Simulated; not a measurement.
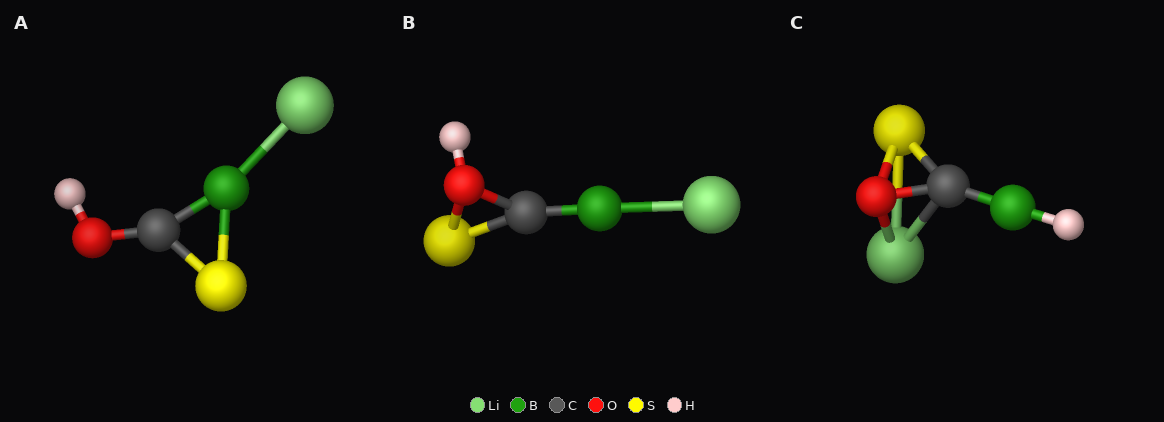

3 stationary structures of one formula. State: charge +1, singlet. Geometries: PBE0-D4/def2-TZVP. Electronic energies: r2SCAN-D4/def2-TZVPP, without zero-point energy. No frequency run is at hand to confirm each as a minimum.

Question: Rank them by energy, lowest first.

Answer: A is lowest (Cs); C lies 197.0 kJ/mol above it (C1), B lies 439.8 kJ/mol above it (C1).

Run times: 3 timed runs behind this (r2SCAN-D4/def2-TZVPP; inputs of 6 atoms) took 3.6 to 4.3 s of wall time each, on 2 threads of Arm Neoverse V2. The hosts were shared, so the times are rough. The program was a development build.
